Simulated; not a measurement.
## Electronic structure of AlBH5Si (SMILES [BH2][AlH][SiH2]) (doublet) in real space

The calculation's input:

```
crystal:
  periodic: [false, false, false]
  atoms:
    - { symbol: B, position_ang: [-1.1746, 1.04426, -1.21046] }
    - { symbol: Al, position_ang: [-0.02859, 0.87044, 0.44211] }
    - { symbol: Si, position_ang: [1.08503, -1.21456, 0.98112] }
    - { symbol: H, position_ang: [-0.68051, 1.16516, -2.28109] }
    - { symbol: H, position_ang: [-2.28227, 0.62212, -1.22711] }
    - { symbol: H, position_ang: [0.41222, 1.81381, 1.646] }
    - { symbol: H, position_ang: [2.24359, -1.81561, 0.27094] }
    - { symbol: H, position_ang: [0.42513, -2.48562, 1.3785] }
magnetization:
  spin_polarized: true
  initial_magnetization: 1
basis:
  gaussian: { orbitals: def2-SVP }
hamiltonian:
  xc: pbe
relax:
  f_tol: 0.015
  max_steps: 40
output:
  orbitals: {}
```

Command:

```sh
dft run input.yaml --threads 2 --pin off --max-ram 3072MiB --backend cpu --events-out ev --progress --plain --runs-dir out
```

The fields are those of the run's last geometry, not of the input's.

These are results of an electronic-structure code, UKS PBE/def2-SVP, not measurements.

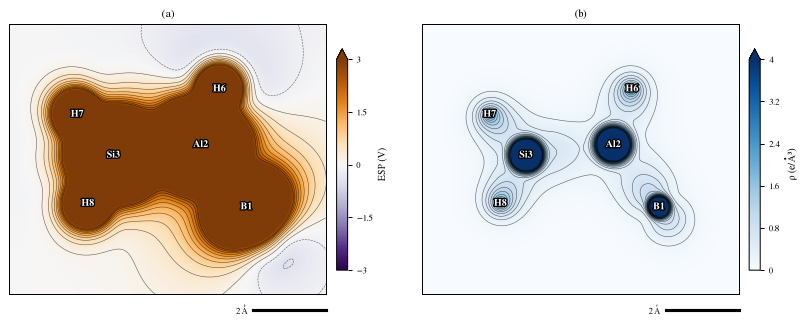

Figure 1. (a) molecular electrostatic potential; (b) electron density on the plane of atoms B1, Al2 and H6.

Question: Read the bonding off the picture.

Answer: Atoms in the plane: B, Al, Si and H.
Al–B (2.12 Å): the density is about 0.58 e/Å³ at the midpoint.
Al–Si (2.40 Å): the density is about 0.49 e/Å³ at the midpoint.
Si–H (1.51 Å): ρ at the midpoint is about 0.74 e/Å³.
Al–H (1.61 Å): ρ at the midpoint is about 0.51 e/Å³.
In this plane, outside the dense part of the molecule, the potential is most negative (−0.4 V) near H4, which lies off the plane.

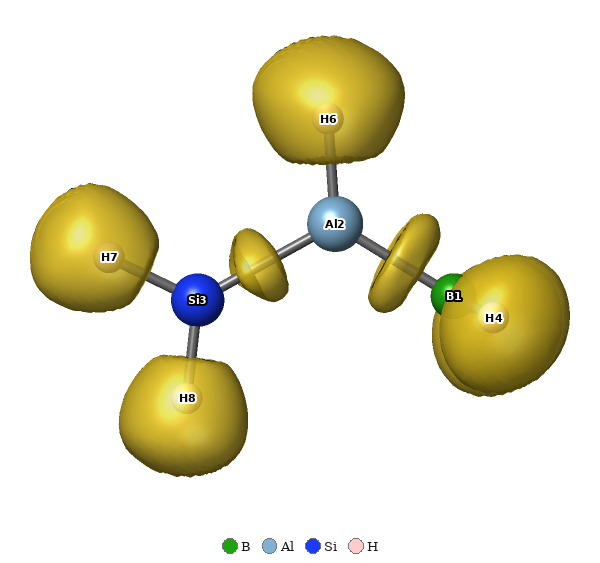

Figure 2. Isosurface of the electron localisation function at 0.9 (yellow), seen across its widest extent. Only the valence region is drawn (cores and ρ < 0.01 e/Å³ removed).

Question: Where are the electrons localised?

Answer: The surface consists of one region between bonded Al–B atoms (shared pairs), one region between bonded Al–Si atoms (shared pairs) and five regions around hydrogen nuclei. Along the contacts the grid gives the following. Al–B (2.12 Å): the ELF peaks at about 1 between the atoms, as expected for localised, covalent bonding. Al–Si (2.40 Å): the ELF peaks at about 0.95 between the atoms; a shared electron pair.

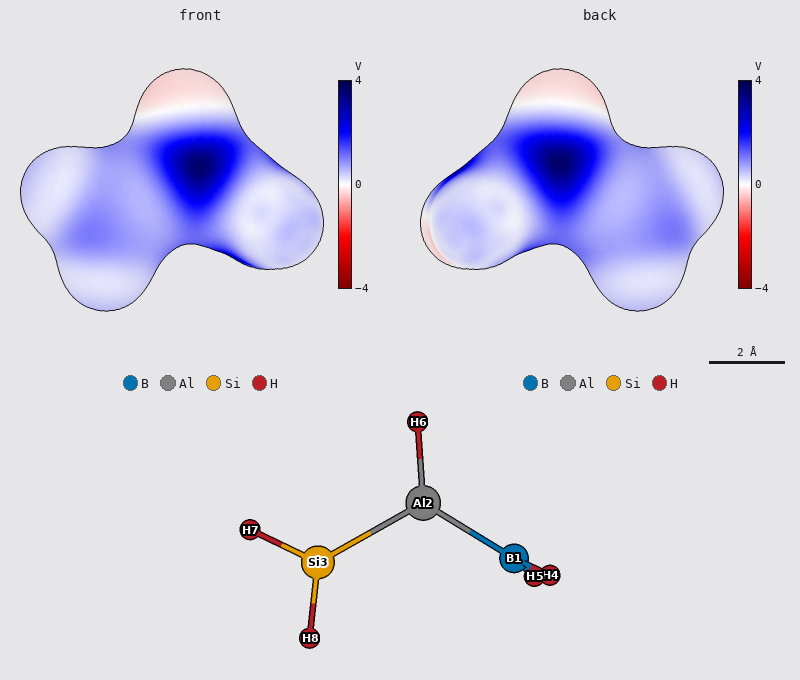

Figure 3. The molecular electrostatic potential painted on the density surface at 0.004 e/bohr³, seen from the front and from behind; red is negative and blue positive. The bare structure is drawn below in the same view.

Question: Which sites attract a positive test charge, and which a negative one?

Answer: A positive charge is drawn to the negative regions and a negative charge to the positive ones. The most negative region (about −0.3 V) lies over H6, the most positive (about +3.5 V) over Al2.

Run time: the PBE/def2-SVP relaxation behind this (8 atoms in its input) took 17 s of wall time on 2 threads of AMD EPYC 9R45 (Zen 5), with a peak memory of 0.18 GiB. The host was shared, and the program was a development build.
